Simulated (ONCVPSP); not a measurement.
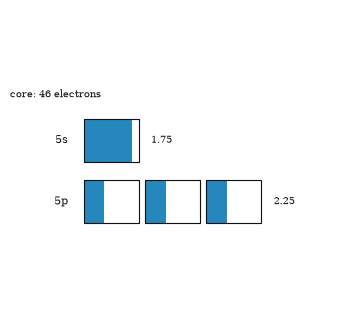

*The valence shells of the reference configuration: a box for each of the 2l + 1 orbitals, shaded by the share of the shell that is filled, with the electron count at the right.*

Sn: pseudopotential generation

System: tin (Sn, Z = 50), core [Kr] 4d10, reference valence 5s1.75 5p2.25, valence charge 4.
Method: ONCV potential, PBE, scalar-relativistic, made with ONCVPSP 4.0.1.

## Input file
```
# ATOM AND REFERENCE CONFIGURATION
# atsym  z   nc   nv     iexc    psfile
  Sn 50.00    9    2        4      upf
#
#   n    l    f
    1    0    2.00
    2    0    2.00
    2    1    6.00
    3    0    2.00
    3    1    6.00
    3    2   10.00
    4    0    2.00
    4    1    6.00
    4    2   10.00
    5    0    1.75
    5    1    2.25
#
# PSEUDOPOTENTIAL AND OPTIMIZATION
# lmax
    2
#
#   l,   rc,      ep,       ncon, nbas, qcut
    0    1.70    0.00    3    7    3.00
    1    2.45    0.00    4    7    3.50
    2    2.30    0.36    5    8    3.70
#
# LOCAL POTENTIAL
# lloc, lpopt,  rc(5),   dvloc0
    0    5    1.70    0.00
#
# VANDERBILT-KLEINMAN-BYLANDER PROJECTORs
# l, nproj, debl
    0    0    0.90
    1    2    2.20
    2    1    2.80
#
# MODEL CORE CHARGE
# icmod, fcfact, rcfact
    1    0.40    0.00
#
# LOG DERIVATIVE ANALYSIS
# epsh1, epsh2, depsh
   -2.00    5.00    0.02
#
# OUTPUT GRID
# rlmax, drl
    6.00    0.01
#
# TEST CONFIGURATIONS
# ncnf
    4
# nvcnf
#   n    l    f
    2
    5    0    2.00
    5    1    2.00
#
    2
    5    0    2.00
    5    1    1.00
#
    2
    5    0    2.00
    5    1    0.00
#
    2
    5    0    2.00
    5    1    1.50
#
```

Run as:
```bash
oncvpsp.x < Sn.dat > Sn.out
```

## Log (extracts)
```
ONCVPSP  (Optimized Norm-Conservinng Vanderbilt PSeudopotential)
scalar-relativistic version 4.0.1

#   n    l    f        energy (Ha)
    1    0    2.00    -1.0662694E+03
    2    0    2.00    -1.6098036E+02
    2    1    6.00    -1.4451089E+02
    3    0    2.00    -3.1076890E+01
    3    1    6.00    -2.5695345E+01
    3    2   10.00    -1.7412523E+01
    4    0    2.00    -4.9364631E+00
    4    1    6.00    -3.3109876E+00
    4    2   10.00    -9.6355154E-01
    5    0    1.75    -3.9596507E-01
    5    1    2.25    -1.4171036E-01

Reference configufation results
  iterations    25
  all-electron total energy (Ha)   -6.17713901D+03

Begin loop to  construct optimized pseudo wave functions
and semi-local pseudopoentials for all angular momenta

Calculating optimized projector #   1

 for l=   0

    Fraction of norm inside rc  0.203811
    Optimizing pswf for qcut=   2.99 a_B^-1,  ecut=   4.48 Ha
    Residual kinetic energy error=  5.68D-03 Ha

    Energy error per electron        Cutoff
         Ha          eV             Ha
         0.01000     0.27211        3.92
         0.00100     0.02721       10.56
         0.00010     0.00272       34.31
         0.00001     0.00027       44.60

   Wellstate for l =  1  n =  7
     eigenvalue =   2.0583
     asymptotic potential =   2.5583
     half-point radius =  4.3577

Calculating optimized projector #   1

 for l=   1

    Fraction of norm inside rc  0.306190
    Optimizing pswf for qcut=   3.49 a_B^-1,  ecut=   6.10 Ha
    Residual kinetic energy error=  2.89D-04 Ha

    Energy error per electron        Cutoff
         Ha          eV             Ha
         0.01000     0.27211        1.43
         0.00100     0.02721        4.87
         0.00010     0.00272       10.79
         0.00001     0.00027       22.20

Calculating optimized projector #   2

 for l=   1

    Fraction of norm inside rc  0.151775
    Optimizing pswf for qcut=   3.49 a_B^-1,  ecut=   6.10 Ha
    Residual kinetic energy error=  8.68D-03 Ha

    Energy error per electron        Cutoff
         Ha          eV             Ha
         0.01000     0.27211        5.95
         0.00100     0.02721       10.27
         0.00010     0.00272       23.57
         0.00001     0.00027       28.64

   Wellstate for l =  2  n =  5
     eigenvalue =   0.3600
     asymptotic potential =   0.8600
     half-point radius =  4.2363

Calculating optimized projector #   1

 for l=   2

    Fraction of norm inside rc  0.158462
    Optimizing pswf for qcut=   3.69 a_B^-1,  ecut=   6.82 Ha
    Residual kinetic energy error=  4.75D-02 Ha

    Energy error per electron        Cutoff
         Ha          eV             Ha
         0.01000     0.27211       28.51
         0.00100     0.02721       40.07
         0.00010     0.00272       45.35
         0.00001     0.00027       55.27

Construct Vanderbilt / Kleinmman-Bylander projectors

B matrix Hermiticity error, ll=   1
   1   2   -1.0388E-04

  Orthonormal projector coefficients  1.3686E+00  8.9602E-01

Model core correction analysis
  based on d2Exc/dn_idn_j

d2excae - all-electron derivatives

   -1.704751D-02   -8.536034D-03
   -9.761490D-03   -5.250709D-03

d2excps - pseudofunction derivatives with no core correction

   -2.986322D-02   -1.340904D-02
   -1.503676D-02   -7.187141D-03

rms 2nd derivative error    7.408895E-03

Polynomial model core charge

d2excps - pseudofunction derivatives with core correction

   -1.746443D-02   -8.743799D-03
   -9.969844D-03   -5.325810D-03

rms 2nd derivative error    2.578947E-04

Pseudoatom total energy   -3.380912

Diagnostic tests using Vanderbilt-Kleinman-Bylander pseudopotentials
  1 or more projectors used as specified by nproj input data

   l    rcore       rmatch      e in        delta e   norm test  slope test

   0   1.7073917   1.7592318  -0.3959651  -0.0000079   0.9999916   1.0000490

   1   2.4592914   2.5339608  -0.1417104  -0.0000000   1.0000217   0.9998473
   1   2.4592914   2.5339608   2.0582896   0.0000162   1.0001936   1.0001936

   2   2.3026727   2.3725868   0.3600000   0.0000068   1.0000022   1.0000022

 Testing for bound ghosts
   n   l    E NL Schr. Eq   E Basis Diag.   E Cutoff

   2   1       -0.141710       -0.136568     36.48

       2                      -62.554557     48.04  WARNING - GHOST(-)

 Testing for highly-localized positive-energy ghosts
       l    <radius>/rc     E Basis Diag.   E Cutoff

       2        0.997251       27.968647     48.04  WARNING - GHOST(+)

Test configuration 0

   n   l     f        eae           eps        diff
   1   0  2.0000-1066.26938085
   2   0  2.0000 -160.98035836
   2   1  6.0000 -144.51089220
   3   0  2.0000  -31.07688957
   3   1  6.0000  -25.69534547
   3   2 10.0000  -17.41252262
   4   0  2.0000   -4.93646311
   4   1  6.0000   -3.31098763
   4   2 10.0000   -0.96355154
   5   0  1.7500   -0.39596507   -0.39597294   -7.87D-06
   5   1  2.2500   -0.14171036   -0.14171037   -7.16D-09

    Total energies and differences
      AE_ref= -6.17713901D+03  AE_tst= -6.17713901D+03  dif=  0.00D+00
      PS_ref= -3.38091191D+00  PS_tst= -3.38091191D+00  dif= -7.11D-15
      PSP excitation error=  7.11D-15

Test configuration 1

   n   l     f        eae           eps        diff
   1   0  2.0000-1066.25467375
   2   0  2.0000 -160.96597558
   2   1  6.0000 -144.49652697
   3   0  2.0000  -31.06233310
   3   1  6.0000  -25.68079503
   3   2 10.0000  -17.39799707
   4   0  2.0000   -4.92185075
   4   1  6.0000   -3.29642165
   4   2 10.0000   -0.94956597
   5   0  2.0000   -0.38767815   -0.38736109    3.17D-04
   5   1  2.0000   -0.13576403   -0.13569623    6.78D-05

    Total energies and differences
      AE_ref= -6.17713901D+03  AE_tst= -6.17720227D+03  dif= -6.33D-02
      PS_ref= -3.38091191D+00  PS_tst= -3.44415448D+00  dif= -6.32D-02
      PSP excitation error= -2.33D-05

Test configuration 2

   n   l     f        eae           eps        diff
   1   0  2.0000-1066.55068153
   2   0  2.0000 -161.26053810
   2   1  6.0000 -144.79125816
   3   0  2.0000  -31.35649982
   3   1  6.0000  -25.97497354
   3   2 10.0000  -17.69213282
   4   0  2.0000   -5.21546190
   4   1  6.0000   -3.59004514
   4   2 10.0000   -1.24234697
   5   0  2.0000   -0.65457098   -0.65537782   -8.07D-04
   5   1  1.0000   -0.37688501   -0.37742041   -5.35D-04

    Total energies and differences
      AE_ref= -6.17713901D+03  AE_tst= -6.17694963D+03  dif=  1.89D-01
      PS_ref= -3.38091191D+00  PS_tst= -3.19132343D+00  dif=  1.90D-01
      PSP excitation error= -2.12D-04

Test configuration 3

   n   l     f        eae           eps        diff
   1   0  2.0000-1066.90399174
   2   0  2.0000 -161.61071842
   2   1  6.0000 -145.14177741
   3   0  2.0000  -31.70583312
   3   1  6.0000  -26.32432809
   3   2 10.0000  -18.04140377
   4   0  2.0000   -5.56333951
   4   1  6.0000   -3.93780369
   4   2 10.0000   -1.58788824
   5   0  2.0000   -0.95884427   -0.96306853   -4.22D-03

    Total energies and differences
      AE_ref= -6.17713901D+03  AE_tst= -6.17643687D+03  dif=  7.02D-01
      PS_ref= -3.38091191D+00  PS_tst= -2.67689839D+00  dif=  7.04D-01
      PSP excitation error= -1.88D-03

Test configuration 4

   n   l     f        eae           eps        diff
   1   0  2.0000-1066.39438291
   2   0  2.0000 -161.10515319
   2   1  6.0000 -144.63576922
   3   0  2.0000  -31.20136348
   3   1  6.0000  -25.81983017
   3   2 10.0000  -17.53701569
   4   0  2.0000   -5.06069916
   4   1  6.0000   -3.43528639
   4   2 10.0000   -1.08815331
   5   0  2.0000   -0.51537620   -0.51539918   -2.30D-05
   5   1  1.5000   -0.25090193   -0.25097915   -7.72D-05

    Total energies and differences
      AE_ref= -6.17713901D+03  AE_tst= -6.17710614D+03  dif=  3.29D-02
      PS_ref= -3.38091191D+00  PS_tst= -3.34800585D+00  dif=  3.29D-02
      PSP excitation error= -3.78D-05
```

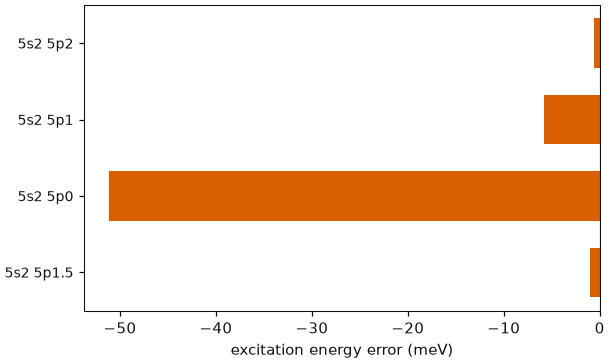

*Errors, all-electron minus pseudo, of the energies of valence configurations relative to the unpolarised reference 5s1.75 5p2.25.*

- Worst configuration: 5s2 5p0 (charge +2): the error is -51 meV on an all-electron energy of +19.11 eV relative to the reference, or 0.27 %.
- Errors in meV: 5s2 5p2: -0.6; 5s2 5p1: -5.8; 5s2 5p0: -51; 5s2 5p1.5: -1.0.
- Configurations within 10 meV and within 50 meV: 3 and 3 of 4. The potential isn't sound: its ghost test gives GHOST(-) flagged for d at -1702.2 eV; no localised positive-energy state flagged (flags above 300 eV left out).

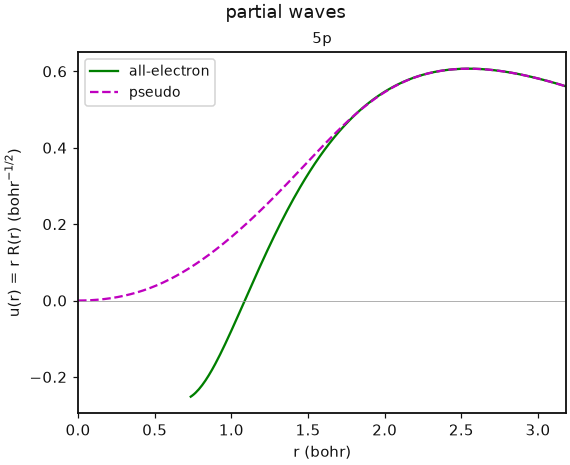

*Pseudo-waves (dashed) against the all-electron radial functions (solid). The innermost oscillations of some all-electron curves aren't drawn. Reference configuration 5s1.75 5p2.25.*

- Matching radii: 5p at 2.45 bohr. The curves merge smoothly, so the plot gives these only roughly.
- Nodes of the pseudo-waves: 5p has no node.

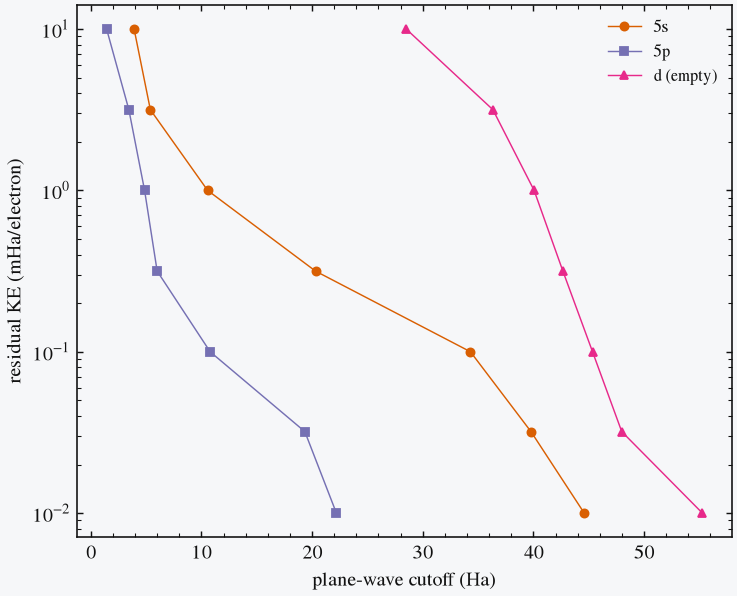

*Residual kinetic energy of the pseudo-waves (the first of each channel, and further valence shells) beyond the plane-wave cutoff, as the generator prints it.*

- Hardest wave at 1 mHa per electron: d (empty), with rc = 2.30 bohr and qcut = 3.7 1/bohr. The optimisation minimises, but can't always remove, the kinetic energy above qcut²/2 = 6.8 Ha, and a larger rc would as a rule soften the wave at some cost in transferability.
- Cutoffs for 1 mHa per electron: d (empty): 40 Ha; 5s: 11 Ha; 5p: 4.9 Ha.
- Cutoffs for the occupied states: 11 Ha for 1 mHa and 34 Ha for 0.1 mHa per electron. The first is set by 5s.

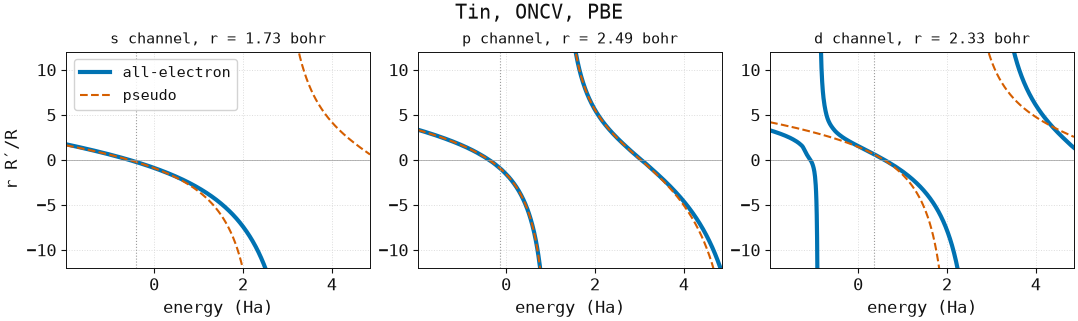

*Logarithmic derivatives r R′/R at the test radius against energy, all-electron atom (solid) and pseudo-atom (dashed). Here R(r) is the radial function. The dotted line marks the reference energy of the channel. Not drawn: f: not judged.*

- Poles, where the radial function vanishes at the test radius: s: all-electron at 3.6 Ha, pseudo at 2.6 Ha; p: all-electron at 1.1 Ha, pseudo at 1.1 Ha; d: all-electron at -0.9 and 2.8 Ha, pseudo at 2.3 Ha.
- Zeros of the logarithmic derivative: s: all-electron -0.6 Ha, pseudo -0.6 Ha; p: all-electron -0.4 and 3.0 Ha, pseudo -0.4 and 3.0 Ha; d: all-electron -1.1 and 0.6 Ha, pseudo 0.6 Ha.

## Key numbers

- outcome: generated, with a ghost state
- cutoffs needed: 11 Ha and 34 Ha (the cutoffs at which the residual kinetic energy of the hardest occupied pseudo-wave falls to 1 and 0.1 mHa per electron); the channels without a valence shell are harder: d needs 40 Ha for 1 mHa
- ghost test: GHOST(-) flagged for d at -1702.2 eV; no localised positive-energy state flagged (flags above 300 eV left out)
- largest excitation error: -51 meV (all-electron minus pseudo) for 5s2 5p0, out of 4 test configurations
- rms error of d²Exc/dni dnj: 7.41 mHa without and 0.26 mHa with the model core
- range over which the phases arctan(r R′/R) at the test radius agree within 0.05 rad (a looser test near the poles than one of phase shifts): s: up to about 1.9 Ha; p: up to about 3.0 Ha; d: between about -0.2 and 0.6 Ha; f: not judged, local potential alone
- hardware: 1 CPU thread, shared host
- wall time: 3.2 s

## Remarks

The potential has a bound ghost state, so it can't be used as it stands.
